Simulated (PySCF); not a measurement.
Input file:

```
{"job": {"kind": "uv", "xc": "CAM-B3LYP", "basis": "def2-SVPD", "ip": true, "nstates": 10}, "charge": 0, "multiplicity": 1}
W     -0.046694    -0.047549    -0.427441
C     -0.028553    -0.070408     1.676757
O      0.648813     0.735163     2.465703
H     -0.612941    -0.801624     2.275843
H      0.506632     0.536684     3.403317
C     -0.079900    -0.069401    -2.514899
O     -0.092881    -0.079643    -3.659000
C      2.024133    -0.008619    -0.447194
O      3.166892     0.023706    -0.446764
C     -2.114327    -0.053590    -0.388802
O     -3.258720    -0.060677    -0.357397
C      0.006255     2.021523    -0.400532
O      0.046975     3.164183    -0.371162
C     -0.084657    -2.110510    -0.396677
O     -0.113798    -3.255347    -0.367740
```

Run with:

```sh
OMP_NUM_THREADS=1 python probes_run.py task.json out
```

Geometry: PBE0-D3(BJ)/def2-SVP; core potentials replace the inner electrons of W.

The calculation used CAM-B3LYP/def2-SVPD, SCF density, gas phase, scalar-relativistic core potentials on the heavy atoms (PySCF 2.14.0).

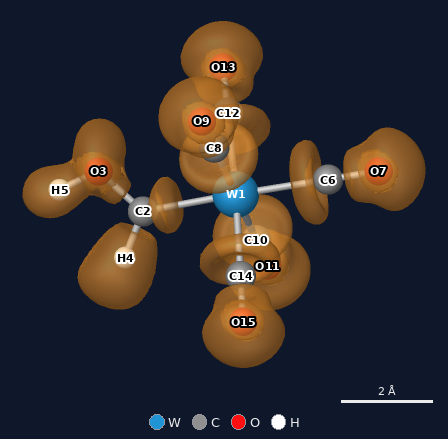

C6H2O6W (W(C(OH)H)(CO)5). Isosurface of the ELF at 0.75 (orange), seen at a tilt. Core shells and regions of very low density are left out.

### Identify the bonds, lone pairs and shells in this picture.

At this value the surface marks out one region around a hydrogen nucleus, six lobes of the valence shell of C pointing towards W (polar bonds), five regions on O in which the atom's valence shell and bonds are merged and one joined region spread over several atoms (H, O), in which their bonds and any lone pairs are merged. Along the contacts the grid gives the following. C–O (1.14 Å): the ELF peaks at about 0.85 between the atoms; a multiple bond. C–W (2.06 Å): the ELF peaks at about 0.95 in the valence shell of C, 0.6 Å from its nucleus, and is about 0.15 at the midpoint.

The TDDFT CAM-B3LYP/def2-SVPD run behind this (15 atoms in its input) took 34 min of wall time on one thread of Intel Xeon at 2.5 GHz, with a peak memory of 1.9 GiB. The host was shared, so the time is rough.
